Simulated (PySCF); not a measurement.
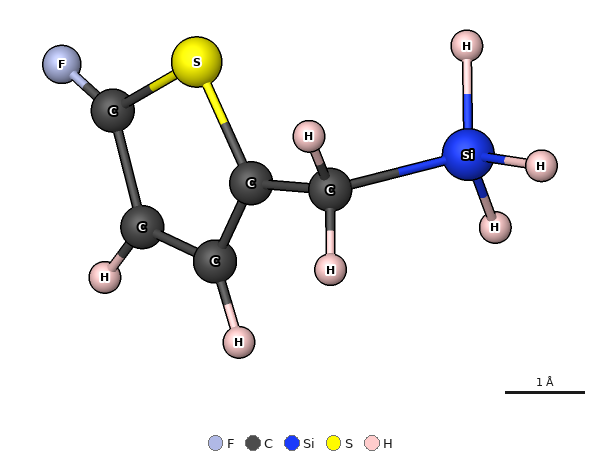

Figure 1. The structure (ball-and-stick view, seen at a tilt).

C₅H₇FSSi: spin–spin coupling calculation

- system: C₅H₇FSSi, SMILES Fc1ccc(C[SiH3])s1
- method: KT2/pcSseg-0 indirect spin-spin coupling, non-relativistic, gas phase (PySCF 2.14.0)

Some settings of this run were made unusual or wrong on purpose. The geometry comes from this level: GFN2-xTB, altered.

Input file
```
{"job": {"kind": "j", "xc": "KT2", "basis": "pcSseg-0", "scf": {"aux": "cc-pvdz-ri", "max_cycle": 92}}, "charge": 0, "multiplicity": 1}
F     -3.391040     1.603623     0.707293
C     -2.572283     0.973611     0.432280
C     -2.381518    -0.175968    -0.555047
C     -1.114150    -0.799571    -0.656402
C     -0.175293    -0.281698     0.178331
C      1.252246    -0.648292     0.298536
Si     2.354861     0.498112    -0.773594
S     -0.827876     1.022933     1.130253
H     -3.247859    -0.449610    -1.127636
H     -0.914580    -1.614287    -1.329007
H      1.381726    -1.683554    -0.018349
H      1.568757    -0.578456     1.339264
H      2.203161     1.871435    -0.296421
H      3.737469     0.044367    -0.624165
H      1.917278     0.382848    -2.164149
```

The first line tells a small driver script what to run in PySCF; the rest is the geometry in Å.

Run as:
```bash
OMP_NUM_THREADS=1 python <driver script> task.json out
```

What the program printed
```
final grid: 128920 points
cycle   1  E = -990.9966737349  dE =  1.375e+00  |g| = 6.463e-01  |ddm| = 4.495e+00
cycle   2  E = -990.3468468769  dE =  6.498e-01  |g| = 1.583e+00  |ddm| = 2.705e+00
cycle   3  E = -991.0765554240  dE = -7.297e-01  |g| = 4.055e-01  |ddm| = 2.377e+00
cycle   4  E = -991.1097731391  dE = -3.322e-02  |g| = 1.147e-01  |ddm| = 6.335e-01
cycle   5  E = -991.1123569815  dE = -2.584e-03  |g| = 6.178e-02  |ddm| = 2.439e-01
cycle   6  E = -991.1135464243  dE = -1.189e-03  |g| = 1.390e-02  |ddm| = 1.172e-01
cycle   7  E = -991.1135952231  dE = -4.880e-05  |g| = 2.801e-03  |ddm| = 2.289e-02
cycle   8  E = -991.1135972636  dE = -2.040e-06  |g| = 1.255e-03  |ddm| = 5.775e-03
cycle   9  E = -991.1135976848  dE = -4.212e-07  |g| = 2.760e-04  |ddm| = 2.312e-03
cycle  10  E = -991.1135977067  dE = -2.195e-08  |g| = 1.136e-04  |ddm| = 5.735e-04
cycle  11  E = -991.1135977103  dE = -3.565e-09  |g| = 2.544e-05  |ddm| = 1.961e-04
cycle  12  E = -991.1135977105  dE = -1.899e-10  |g| = 9.798e-06  |ddm| = 5.624e-05
converged SCF energy = -991.1135977105

Indirect spin-spin couplings (Hz)
  i      j    bonds     total        FC       PSO       DSO        SD
  0 F    1 C    1   -446.738  -306.075   -99.141     1.297   -42.819
  0 F    2 C    2     57.341    71.446   -29.250    -0.268    15.413
  0 F    3 C    3     -9.745    -3.733    -1.593    -0.370    -4.049
  0 F    4 C    3     30.021    23.255    -6.517    -0.355    13.637
  0 F    5 C    4     -2.467    -1.075    -1.027    -0.289    -0.076
  0 F    6 Si   5    -17.344   -16.026     0.051     0.135    -1.503
  0 F    7 S    2    -10.407    21.698   -34.087    -0.051     2.033
  0 F    8 H    3    -18.063   -11.567    -4.933    -0.568    -0.995
  0 F    9 H    4      3.638     5.651    -0.211    -1.564    -0.237
  0 F   10 H    5      4.532     6.308    -0.202    -1.093    -0.482
  0 F   11 H    5      3.871     5.328    -0.169    -1.015    -0.273
  0 F   12 H    6     -0.732    -0.596     0.190    -0.420     0.094
  0 F   13 H    6      0.553     1.148     0.243    -0.798    -0.039
  0 F   14 H    6     -0.863    -0.674     0.093    -0.531     0.249
  1 C    2 C    1    127.996   134.064    -6.439     0.371         -
  1 C    3 C    2      1.755     1.735    -0.056     0.075         -
  1 C    4 C    2     19.739    20.497    -0.839     0.081         -
  1 C    5 C    3      1.239     1.433    -0.156    -0.037         -
  1 C    6 Si   4     -8.358    -8.098     0.013     0.013    -0.286
  1 C    7 S    1    -37.878   -32.604    -5.348     0.074         -
  1 C    8 H    2     -2.289    -1.219    -1.184     0.114         -
  1 C    9 H    3     18.786    18.963     0.089    -0.266         -
  1 C   10 H    4      2.626     2.834    -0.031    -0.177         -
  1 C   11 H    4      2.002     2.193    -0.015    -0.177         -
  1 C   12 H    5     -0.346    -0.334    -0.004    -0.007         -
  1 C   13 H    5      0.513     0.650     0.041    -0.179         -
  1 C   14 H    5     -0.369    -0.349    -0.014    -0.006         -
  2 C    3 C    1    145.901   149.904    -4.271     0.267         -
  2 C    4 C    2    -11.902   -12.084     0.132     0.050         -
  2 C    5 C    3      5.628     5.641     0.043    -0.056         -
  2 C    6 Si   4      5.782     5.724    -0.056     0.023     0.090
  2 C    7 S    2      4.248     5.051    -0.814     0.012         -
  2 C    8 H    1    182.186   180.191     1.012     0.983         -
  2 C    9 H    2      5.228     6.077    -0.579    -0.271         -
  2 C   10 H    4     -0.804    -0.687     0.082    -0.199         -
  2 C   11 H    4     -1.141    -0.915     0.051    -0.277         -
  2 C   12 H    5      0.168     0.258     0.015    -0.105         -
  2 C   13 H    5     -0.444    -0.281     0.062    -0.224         -
  2 C   14 H    5      0.234     0.214     0.023    -0.003         -
  3 C    4 C    1    130.992   137.407    -6.732     0.317         -
  3 C    5 C    2     -0.728    -0.413    -0.319     0.005         -
  3 C    6 Si   3     -9.163    -8.847    -0.065     0.005    -0.255
  3 C    7 S    2     -1.186    -0.655    -0.534     0.004         -
  3 C    8 H    2      1.563     2.338    -0.508    -0.267         -
  3 C    9 H    1    193.364   191.439     0.829     1.096         -
  3 C   10 H    3      6.119     6.242    -0.279     0.156         -
  3 C   11 H    3      8.119     8.390     0.060    -0.331         -
  3 C   12 H    4     -0.570    -0.498     0.053    -0.125         -
  3 C   13 H    4      0.274     0.450     0.055    -0.230         -
  3 C   14 H    4     -0.417    -0.558    -0.030     0.172         -
  4 C    5 C    1     91.838    92.756    -1.229     0.311         -
  4 C    6 Si   2     17.177    16.559     0.234    -0.039     0.423
  4 C    7 S    1    -31.666   -26.708    -5.022     0.064         -
  4 C    8 H    3     13.427    13.687     0.146    -0.406         -
  4 C    9 H    2     -2.069    -0.836    -1.046    -0.186         -
  4 C   10 H    2     -6.074    -6.087    -0.134     0.147         -
  4 C   11 H    2    -13.856   -13.869    -0.141     0.154         -
  4 C   12 H    3      1.412     1.315    -0.045     0.142         -
  4 C   13 H    3      8.071     8.317     0.029    -0.274         -
  4 C   14 H    3      1.429     1.287    -0.025     0.167         -
  5 C    6 Si   1    -67.027   -66.487     1.054    -0.094    -1.501
  5 C    7 S    2     10.133    10.436    -0.308     0.005         -
  5 C    9 H    3      4.450     4.448    -0.054     0.056         -
  5 C   10 H    1    143.285   140.673     1.562     1.051         -
  5 C   11 H    1    140.302   137.656     1.579     1.067         -
  5 C   12 H    2     -0.804    -0.737     0.036    -0.103         -
  5 C   13 H    2      1.532     1.601     0.034    -0.103         -
  5 C   14 H    2     -0.692    -0.625     0.037    -0.104         -
  6 Si   7 S    3     -0.635    -0.628     0.012    -0.001    -0.018
  6 Si   8 H    5     -0.612    -0.683    -0.089     0.140     0.020
  6 Si   9 H    4      2.675     2.675    -0.057     0.028     0.029
  6 Si  10 H    2      8.939     8.927     0.016     0.083    -0.087
  6 Si  11 H    2      9.600     9.632    -0.006     0.072    -0.098
  6 Si  12 H    1   -268.687  -268.940     0.265    -0.269     0.257
  6 Si  13 H    1   -242.766  -243.046     0.262    -0.238     0.257
  6 Si  14 H    1   -266.440  -266.685     0.250    -0.261     0.256
  7 S    8 H    3      1.251     1.384    -0.012    -0.121         -
  7 S    9 H    3      1.020     1.360    -0.211    -0.130         -
  7 S   10 H    3      6.691     6.869    -0.084    -0.094         -
  7 S   11 H    3      1.499     1.558    -0.105     0.046         -
  7 S   14 H    4     -0.199    -0.164    -0.008    -0.027         -
  8 H    9 H    3      2.362     2.689     0.160    -0.487         -
  8 H   10 H    5     -0.301     0.169     0.386    -0.857         -
  8 H   11 H    5     -0.345     0.414     0.510    -1.269         -
  8 H   12 H    6     -0.492    -0.042     0.268    -0.718         -
  8 H   13 H    6     -0.489     0.099     0.270    -0.858         -
  8 H   14 H    6     -0.152    -0.041     0.169    -0.280         -
  9 H   11 H    4     -1.742    -1.013     0.552    -1.281         -
  9 H   12 H    5     -0.522     0.076     0.263    -0.861         -
  9 H   13 H    5     -0.726    -0.217     0.141    -0.650         -
  9 H   14 H    5      0.568     0.053    -0.214     0.729         -
 10 H   11 H    2    -13.535   -12.950     1.017    -1.602         -
 10 H   12 H    3      5.699     7.324     0.536    -2.161         -
 10 H   13 H    3      0.409     0.524     0.010    -0.125         -
 10 H   14 H    3      1.083     1.251     0.036    -0.204         -
 11 H   12 H    3      1.290     1.369     0.033    -0.112         -
 11 H   13 H    3      0.266     0.369     0.030    -0.133         -
 11 H   14 H    3      5.513     7.124     0.546    -2.158         -
 12 H   13 H    2     -3.489    -1.691     0.184    -1.981         -
 12 H   14 H    2     -3.840    -2.110     0.148    -1.879         -
 13 H   14 H    2     -3.250    -1.429     0.183    -2.003         -
```

What the run reported

```tsv
quantity	value
outcome	converged
total energy	−991.113598 hartree
HOMO	−4.81 eV
LUMO	−1.07 eV
dipole moment	0.79 D
hardware	1 CPU thread, shared host
wall time	13 s
peak memory	0.48 GiB
```

Some settings of this run were drawn to be unusual or wrong. It converged; results that depend on the unusual settings are not reference values.

Hardware: one thread of Arm Neoverse V1. The machine was shared with other jobs.
